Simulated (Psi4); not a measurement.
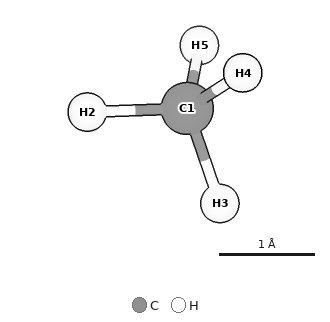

**Figure 1.** The structure as given in the input (ball-and-stick view, seen at a tilt; atoms are numbered from 1 in the order of the input). Bond lengths as drawn: C–H 1.09 Å.

**CH$_{4}$: field calculation**

The run: field calculation of CH$_{4}$. Method and program: MOHLYP/6-311+G**, RKS, DKH2, in an applied electric field (Psi4 1.11).

The geometry comes from this level: PBE0-D4/def2-TZVP.

**Input (input.inp)**
```
memory 1600 mb

molecule m {
  0 1
  C      0.000000     0.000000     0.000000
  H      0.159000    -0.243200     1.050200
  H     -1.006700     0.395200    -0.132900
  H      0.119700    -0.899500    -0.603300
  H      0.728100     0.747400    -0.313900
  symmetry c1
  no_reorient
  no_com
}

set globals {
  basis          6-311+G**
  reference      rks
  scf_type       df
  perturb_h      true
  perturb_with   dipole
  perturb_dipole [0.02, 0.0, 0.0]
  relativistic   dkh
  dkh_order      2
}

result, w = energy('mohlyp', return_wfn=True)
print_variables()
```

Run on 1 thread of AMD EPYC (Zen 3), 24 GiB of memory available, shared host.

Run as:
```bash
psi4 input.inp input.out -n 1
```

**What the program printed**
```
Psi4 1.11 release

Relativistic analytic gradients are not implemented yet, re-routing to finite differences.

   => Loading Basis Set <=

    Name: 6-311+G**
    Role: ORBITAL
    Keyword: BASIS

         ---------------------------------------------------------
                                   SCF
                              RKS Reference
                        1 Threads,   1525 MiB Core
         ---------------------------------------------------------

  ==> Geometry <==

    Molecular point group: c1
    Full point group: C1

    Geometry (in Angstrom), charge = 0, multiplicity = 1:

       Center              X                  Y                   Z               Mass
    ------------   -----------------  -----------------  -----------------  -----------------
         C            0.000000000000     0.000000000000     0.000000000000    12.000000000000
         H            0.159000000000    -0.243200000000     1.050200000000     1.007825032230
         H           -1.006700000000     0.395200000000    -0.132900000000     1.007825032230
         H            0.119700000000    -0.899500000000    -0.603300000000     1.007825032230
         H            0.728100000000     0.747400000000    -0.313900000000     1.007825032230

  Running in c1 symmetry.

  Rotational constants: A =      5.28305  B =      5.28304  C =      5.28261 [cm^-1]
  Rotational constants: A = 158381.91783  B = 158381.43384  C = 158368.75778 [MHz]
  Nuclear repulsion =   13.439768051019870

  Charge       = 0
  Multiplicity = 1
  Electrons    = 10
  Nalpha       = 5
  Nbeta        = 5

  ==> Algorithm <==

  SCF Algorithm Type is DF.
  DIIS enabled.
  MOM disabled.
  Fractional occupation disabled.
  Guess Type is SAD.
  Energy threshold   = 1.00e-06
  Density threshold  = 1.00e-06
  Integral threshold = 1.00e-12

  ==> Primary Basis <==

  Basis Set: 6-311+G**
    Blend: 6-311+G**
    Number of shells: 26
    Number of basis functions: 46
    Number of Cartesian functions: 47
    Spherical Harmonics?: true
    Max angular momentum: 2

  ==> DFT Potential <==

   => LibXC <=

    Version 7.1.2

   => Composite Functional: MOHLYP <=

    MOHLYP GGA Exchange-Correlation Functional

    Deriv               =              1
    GGA                 =           TRUE
    Meta                =          FALSE

    Exchange Hybrid     =          FALSE
    MP2 Hybrid          =          FALSE

   => Exchange Functionals <=

    1.0000   Handy & Cohen OPTX 01

   => Correlation Functionals <=

    0.5000   Vosko, Wilk & Nusair (VWN5)
    0.5000   Lee, Yang & Parr

   => LibXC Density Thresholds  <==

    XC_GGA_XC_MOHLYP:  1.00E-15

   => Molecular Quadrature <=

    Radial Scheme          =       TREUTLER
    Pruning Scheme         =           NONE
    Nuclear Scheme         =       TREUTLER

    Blocking Scheme        =         OCTREE
    BS radius alpha        =              1
    Pruning alpha          =              1
    Radial Points          =             75
    Spherical Points       =            302
    Total Points           =         110250
    Total Blocks           =            887
    Max Points             =            256
    Max Functions          =             46
    Weights Tolerance      =       1.00E-15

   => Loading Basis Set <=

    Name: (6-311+G** AUX)
    Role: JKFIT
    Keyword: DF_BASIS_SCF

   => Loading Basis Set <=

    Name: (6-311+G** AUX)
    Role: DECON
    Keyword: BASIS_RELATIVISTIC

  ==> Integral Setup <==

  DFHelper Memory: AOs need 0.004 GiB; user supplied 0.973 GiB.
  SCF_SUBTYPE=INCORE selected. In-core MEM_DF algorithm will be used.
  Using in-core AOs.

  ==> MemDFJK: Density-Fitted J/K Matrices <==

    J tasked:                   Yes
    K tasked:                    No
    wK tasked:                   No
    Memory [MiB]:               995
    Algorithm:                 Core
    Schwarz Cutoff:           1E-12
    Mask sparsity (%):       0.0000
    Fitting Condition:        1E-10

   => Auxiliary Basis Set <=

  Basis Set: (6-311+G** AUX)
    Blend: HEAVY-AUG-CC-PVTZ-JKFIT
    Number of shells: 70
    Number of basis functions: 224
    Number of Cartesian functions: 271
    Spherical Harmonics?: true
    Max angular momentum: 4

  Cached 100.0% of DFT collocation blocks in 0.145 [GiB].

  Perturbing V by 0.020000 mu(x).
    Computing 2-order Douglas-Kroll-Hess integrals.
    Adding Douglas-Kroll-Hess corrections to the potential integrals.
  Minimum eigenvalue in the overlap matrix is 9.1069333804E-03.
  Reciprocal condition number of the overlap matrix is 1.3755032200E-03.
    Using symmetric orthogonalization.

  ==> Pre-Iterations <==

  SCF Guess: Superposition of Atomic Densities via on-the-fly atomic UHF (no occupation information).

   -------------------------
    Irrep   Nso     Nmo
   -------------------------
     A         46      46
   -------------------------
    Total      46      46
   -------------------------

  ==> Iterations <==

                           Total Energy        Delta E     RMS |[F,P]|

   @DF-RKS iter SAD:   -39.84962574644842   -3.98496e+01   0.00000e+00
   @DF-RKS iter   1:   -40.02979799461276   -1.80172e-01   1.67884e-02 ADIIS/DIIS
   @DF-RKS iter   2:   -39.64633217118327    3.83466e-01   2.18139e-02 ADIIS/DIIS
   @DF-RKS iter   3:   -40.33060789781867   -6.84276e-01   6.90055e-04 ADIIS/DIIS
   @DF-RKS iter   4:   -40.33128083384229   -6.72936e-04   1.42272e-04 ADIIS/DIIS
   @DF-RKS iter   5:   -40.33130617533270   -2.53415e-05   5.84801e-05 DIIS
   @DF-RKS iter   6:   -40.33131075180440   -4.57647e-06   7.51830e-06 DIIS
   @DF-RKS iter   7:   -40.33131082956378   -7.77594e-08   2.57418e-07 DIIS
  Energy and wave function converged.

  ==> Post-Iterations <==

   Electrons on quadrature grid:
      Ntotal   =   10.0000006219 ; deviation = 6.219e-07

    Orbital Energies [Eh]
    ---------------------

    Doubly Occupied:

       1A     -9.815532     2A     -0.622322     3A     -0.345285
       4A     -0.340997     5A     -0.333163

    Virtual:

       6A     -0.055687     7A      0.031919     8A      0.036497
       9A      0.060618    10A      0.117752    11A      0.124724
      12A      0.144721    13A      0.200586    14A      0.380064
      15A      0.384440    16A      0.388570    17A      0.552812
      18A      0.558935    19A      0.572912    20A      0.580197
      21A      0.796337    22A      0.909288    23A      0.909398
      24A      1.390140    25A      1.399673    26A      1.404533
      27A      1.479287    28A      1.480337    29A      1.482092
      30A      1.847666    31A      1.848350    32A      1.848501
      33A      2.229833    34A      2.247983    35A      2.248020
      36A      2.413136    37A      2.420077    38A      2.433716
      39A      2.487643    40A      2.490200    41A      2.496185
      42A      2.813085    43A      3.723780    44A      3.727964
      45A      3.736385    46A     23.706590

    Final Occupation by Irrep:
              A
    DOCC [     5 ]
    NA   [     5 ]
    NB   [     5 ]

  @DF-RKS Final Energy:   -40.33131082956378

   => Energetics <=

    Nuclear Repulsion Energy =             13.4397680510198700
    One-Electron Energy =                 -79.7919370985815135
    Two-Electron Energy =                  32.7042081401782525
    DFT Exchange-Correlation Energy =      -6.6833499221803825
    Empirical Dispersion Energy =           0.0000000000000000
    VV10 Nonlocal Energy =                  0.0000000000000000
    Total Energy =                        -40.3313108295637761

Computation Completed

Properties will be evaluated at   0.000000,   0.000000,   0.000000 [a0]

Properties computed using the SCF density matrix

 Multipole Moments:

 ------------------------------------------------------------------------------------
     Multipole            Electronic (a.u.)      Nuclear  (a.u.)        Total (a.u.)
 ------------------------------------------------------------------------------------

 L = 1.  Multiply by 2.5417464519 to convert [e a0] to [Debye]
 Dipole X            :         -0.2968569            0.0001890           -0.2966679
 Dipole Y            :         -0.0010301           -0.0001890           -0.0012191
 Dipole Z            :          0.0003306            0.0001890            0.0005195
 Magnitude           :                                                    0.2966708

 ------------------------------------------------------------------------------------

	total time  =          2 seconds =       0.03 minutes

  Variable Map:
  ----------------------------------------------------------------------------
  "CURRENT ENERGY"              =>     -40.331310829564
  "CURRENT REFERENCE ENERGY"    =>     -40.331310829564
  "DD SOLVATION ENERGY"         =>       0.000000000000
  "DFT FUNCTIONAL TOTAL ENERGY" =>     -40.331310829564
  "DFT TOTAL ENERGY"            =>     -40.331310829564
  "DFT VV10 ENERGY"             =>       0.000000000000
  "DFT XC ENERGY"               =>      -6.683349922180
  "GRID ELECTRONS ALPHA"        =>       5.000000310970
  "GRID ELECTRONS BETA"         =>       5.000000310970
  "GRID ELECTRONS TOTAL"        =>      10.000000621940
  "NUCLEAR REPULSION ENERGY"    =>      13.439768051020
  "ONE-ELECTRON ENERGY"         =>     -79.791937098582
  "PCM POLARIZATION ENERGY"     =>       0.000000000000
  "PE ENERGY"                   =>       0.000000000000
  "SCF ITERATION ENERGY"        =>     -40.331310829564
  "SCF ITERATIONS"              =>       7.000000000000
  "SCF TOTAL ENERGY"            =>     -40.331310829564
  "TWO-ELECTRON ENERGY"         =>      32.704208140178
  "XC GRID RADIAL POINTS"       =>      75.000000000000
  "XC GRID SPHERICAL POINTS"    =>     302.000000000000
  "XC GRID TOTAL POINTS"        =>  110250.000000000000

  Array Variable Map:
  ----------------------------------------------------------------------------
  "CURRENT DIPOLE"              =>      -0.296667883040 ... 0.000519539366 1 by 3
  "SCF DIPOLE"                  =>      -0.296667883040 ... 0.000519539366 1 by 3
  "SCF TOTAL ENERGIES"          =>     -39.849625746448 ... -40.331310829564 1 by 8

    Psi4 run time: 0:00:02.23
```

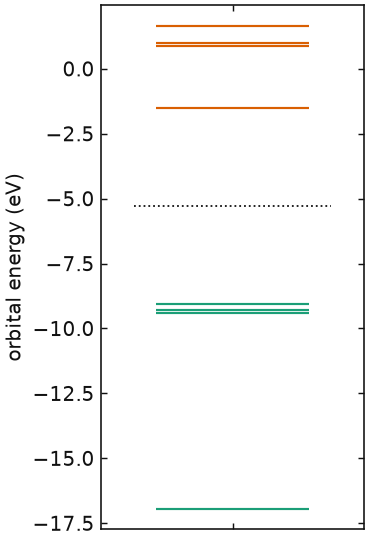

**Figure 2.** Orbital energies near the frontier; the dotted line parts filled from empty levels, and levels within 0.02 eV of each other stand side by side. Highest filled −9.07 eV, lowest empty −1.52 eV, 7.55 eV apart.

**Key numbers**

- outcome: converged
- total energy: −40.331311 hartree
- basis functions: 46
- HOMO: −9.07 eV
- LUMO: −1.52 eV
- dipole moment: 0.75 D
- wall time: 3.9 s
- peak memory: 0.35 GiB
